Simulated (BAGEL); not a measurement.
# ROHF/6-31G(d) (density fitting with cc-pvqz-jkfit, spherical functions) run of C2H6BFN (SMILES [CH2]N(C)BF)

Aim: the vertical doublet–quartet gap of C2H6BFN at ROHF/6-31G* (density fitting with cc-pvqz-jkfit, spherical functions), from 2 runs. 

The calculation is run with BAGEL 1.2.2.

1 further run of the same task is left out (set aside as unsound or not needed).

### Step 1. The molecule

C2H6BFN: 11 atoms, total charge 0, spin state doublet. As SMILES, `[CH2]N(C)BF`. Geometry: relaxed at PBE0-D4/def2-TZVP. This is one conformer, not always the lowest.

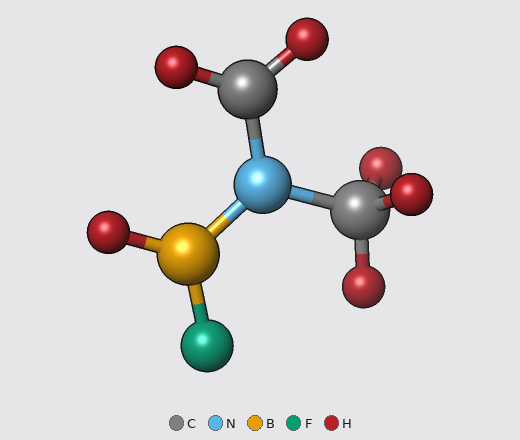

The structure, seen from a chosen angle (carbon grey, nitrogen blue, boron amber, fluorine teal, hydrogen red).

### Step 2. A single-point energy at ROHF/6-31G(d) (density fitting with cc-pvqz-jkfit, spherical functions)

Input file calc.json:

```json
{ "bagel": [

{
  "title": "molecule",
  "basis": "6-31gs.json",
  "df_basis": "cc-pvqz-jkfit",
  "angstrom": true,
  "geometry": [
    { "atom": "C", "xyz": [       0.701600,      -0.104700,       1.290600 ] },
    { "atom": "N", "xyz": [       0.130900,      -0.117000,       0.039400 ] },
    { "atom": "C", "xyz": [      -0.917500,       0.860900,      -0.196900 ] },
    { "atom": "B", "xyz": [       0.535300,      -1.024300,      -0.960300 ] },
    { "atom": "F", "xyz": [      -0.055300,      -0.989500,      -2.159600 ] },
    { "atom": "H", "xyz": [       1.484100,      -0.813100,       1.510600 ] },
    { "atom": "H", "xyz": [       0.353500,       0.610300,       2.019600 ] },
    { "atom": "H", "xyz": [      -1.295100,       0.759800,      -1.211800 ] },
    { "atom": "H", "xyz": [      -1.742000,       0.710000,       0.505000 ] },
    { "atom": "H", "xyz": [      -0.528600,       1.873800,      -0.062400 ] },
    { "atom": "H", "xyz": [       1.398600,      -1.823200,      -0.753800 ] }
  ]
},

{ "title": "rohf", "nopen": 1 },

{ "title": "print", "file": "orbitals.molden", "orbitals": true }

]}
```

The basis set 6-31G* is read from a file made from the Basis Set Exchange's data (not shown).

Command:

```sh
BAGEL_NUM_THREADS=1 BAGEL calc.json > calc.out
```

Log:

```text
* using 1 threads per process

  ===============================================================
  ===============================================================

  *** Geometry ***

  { "atom" : "C", "xyz" : [      1.325832,     -0.197854,      2.438881 ] },
  { "atom" : "N", "xyz" : [      0.247365,     -0.221098,      0.074455 ] },
  { "atom" : "C", "xyz" : [     -1.733824,      1.626865,     -0.372087 ] },
  { "atom" : "B", "xyz" : [      1.011570,     -1.935646,     -1.814704 ] },
  { "atom" : "F", "xyz" : [     -0.104502,     -1.869884,     -4.081053 ] },
  { "atom" : "H", "xyz" : [      2.804543,     -1.536536,      2.854620 ] },
  { "atom" : "H", "xyz" : [      0.668018,      1.153300,      3.816491 ] },
  { "atom" : "H", "xyz" : [     -2.447384,      1.435814,     -2.289970 ] },
  { "atom" : "H", "xyz" : [     -3.291903,      1.341706,      0.954312 ] },
  { "atom" : "H", "xyz" : [     -0.998909,      3.540969,     -0.117919 ] },
  { "atom" : "H", "xyz" : [      2.642971,     -3.445349,     -1.424476 ] },

  Number of auxiliary basis functions:      836

  Since a DF basis is specified, we compute 2- and 3-index integrals:
    o Being stored without compression. Storage requirement is 0.045 GB

  Number of basis functions:       82
  Number of electrons      :       39

    * METHOD: MOLECULE                             0.56

  *** Open-shell HF ***

  === Nuclear Repulsion ===
   166.4325230951

      * DIIS with orbital gradients will be used.

  === ROHF iteration (6-31gs.json) ===
      0       -257.65315052          0.03777445           0.20
      1       -257.79497531          0.02009889           0.20
      2       -257.82555234          0.01155384           0.19
      3       -257.84000075          0.00108588           0.19
      4       -257.84040133          0.00037390           0.19
      5       -257.84054461          0.00019136           0.19
      6       -257.84057317          0.00005794           0.26
      7       -257.84060451          0.00001668           0.21
      8       -257.84061199          0.00000550           0.18
      9       -257.84061239          0.00000188           0.18
     10       -257.84061270          0.00000067           0.18
     11       -257.84061273          0.00000028           0.18
     12       -257.84061277          0.00000010           0.18
     13       -257.84061278          0.00000003           0.19
     14       -257.84061278          0.00000002           0.18
     15       -257.84061278          0.00000000           0.18
    * SCF iteration converged.

    * S^2 (ROHF) is 0.7500

    * Permanent dipole moment:
           (    0.116282,    -0.395232,    -0.568284) a.u.

    * METHOD: ROHF                                 3.29

    * METHOD: PRINT                                0.01

  ===============================================================
```

It took 4.2 s on 1 thread of Intel Xeon 6975P-C (Granite Rapids), shared host; peak memory 0.17 GiB.

### Step 3. The quartet, same level

Input file input.json:

```json
{ "bagel" : [

{
  "title" : "molecule",
  "basis" : "6-31gs.json",
  "df_basis" : "cc-pvqz-jkfit",
  "angstrom" : true,
  "geometry" : [
    { "atom" : "C", "xyz" : [    0.701600,   -0.104700,    1.290600 ] },
    { "atom" : "N", "xyz" : [    0.130900,   -0.117000,    0.039400 ] },
    { "atom" : "C", "xyz" : [   -0.917500,    0.860900,   -0.196900 ] },
    { "atom" : "B", "xyz" : [    0.535300,   -1.024300,   -0.960300 ] },
    { "atom" : "F", "xyz" : [   -0.055300,   -0.989500,   -2.159600 ] },
    { "atom" : "H", "xyz" : [    1.484100,   -0.813100,    1.510600 ] },
    { "atom" : "H", "xyz" : [    0.353500,    0.610300,    2.019600 ] },
    { "atom" : "H", "xyz" : [   -1.295100,    0.759800,   -1.211800 ] },
    { "atom" : "H", "xyz" : [   -1.742000,    0.710000,    0.505000 ] },
    { "atom" : "H", "xyz" : [   -0.528600,    1.873800,   -0.062400 ] },
    { "atom" : "H", "xyz" : [    1.398600,   -1.823200,   -0.753800 ] }
  ]
},
{
  "title" : "rohf",
  "charge" : 0,
  "nopen" : 3
},
{
  "title" : "print",
  "file" : "orbitals.molden",
  "orbitals" : true
}

]}
```

The basis set 6-31G* is read from a file made from the Basis Set Exchange's data (not shown).

Command:

```sh
BAGEL_NUM_THREADS=1 BAGEL input.json > input.out
```

Log:

```text
* using 1 threads per process

  ===============================================================
  ===============================================================

  *** Geometry ***

  { "atom" : "C", "xyz" : [      1.325832,     -0.197854,      2.438881 ] },
  { "atom" : "N", "xyz" : [      0.247365,     -0.221098,      0.074455 ] },
  { "atom" : "C", "xyz" : [     -1.733824,      1.626865,     -0.372087 ] },
  { "atom" : "B", "xyz" : [      1.011570,     -1.935646,     -1.814704 ] },
  { "atom" : "F", "xyz" : [     -0.104502,     -1.869884,     -4.081053 ] },
  { "atom" : "H", "xyz" : [      2.804543,     -1.536536,      2.854620 ] },
  { "atom" : "H", "xyz" : [      0.668018,      1.153300,      3.816491 ] },
  { "atom" : "H", "xyz" : [     -2.447384,      1.435814,     -2.289970 ] },
  { "atom" : "H", "xyz" : [     -3.291903,      1.341706,      0.954312 ] },
  { "atom" : "H", "xyz" : [     -0.998909,      3.540969,     -0.117919 ] },
  { "atom" : "H", "xyz" : [      2.642971,     -3.445349,     -1.424476 ] },

  Number of auxiliary basis functions:      836

  Since a DF basis is specified, we compute 2- and 3-index integrals:
    o Being stored without compression. Storage requirement is 0.045 GB

  Number of basis functions:       82
  Number of electrons      :       39

    * METHOD: MOLECULE                             0.56

  *** Open-shell HF ***

  === Nuclear Repulsion ===
   166.4325230951

      * DIIS with orbital gradients will be used.

  === ROHF iteration (6-31gs.json) ===
      0       -257.30131833          0.03910719           0.18
      1       -257.49174233          0.02299531           0.23
      2       -257.55100672          0.01243970           0.19
      3       -257.57425807          0.00316142           0.18
      4       -257.57969497          0.00092396           0.18
      5       -257.58042868          0.00023863           0.18
      6       -257.58052257          0.00006434           0.20
      7       -257.58053388          0.00001746           0.19
      8       -257.58053559          0.00000686           0.18
      9       -257.58053568          0.00000188           0.18
     10       -257.58053598          0.00000079           0.19
     11       -257.58053595          0.00000023           0.18
     12       -257.58053598          0.00000013           0.18
     13       -257.58053598          0.00000009           0.18
     14       -257.58053598          0.00000005           0.19
     15       -257.58053598          0.00000003           0.18
     16       -257.58053598          0.00000001           0.18
    * SCF iteration converged.

    * S^2 (ROHF) is 3.7500

    * Permanent dipole moment:
           (    0.734508,    -1.728665,    -1.979265) a.u.

    * METHOD: ROHF                                 3.35

    * METHOD: PRINT                                0.01

  ===============================================================
```

It took 4.2 s on 1 thread of Intel Xeon 6975P-C (Granite Rapids), shared host; peak memory 0.17 GiB.

### Step 4. Outcome

Level: ROHF/6-31G* (density fitting with cc-pvqz-jkfit, spherical functions).

| quantity | value |
| --- | --- |
| doublet: total energy | -257.84061 Eh |
| doublet: dipole moment | 1.78 D |
| doublet: ⟨S²⟩ | 0.750 |
| quartet: total energy | -257.58054 Eh |
| quartet: dipole moment | 6.94 D |
| quartet: ⟨S²⟩ | 3.750 |
| vertical energy of the quartet above the doublet | 7.077 eV |

**Reading.** At this shape the quartet lies 7.08 eV (683 kJ/mol) above the doublet.
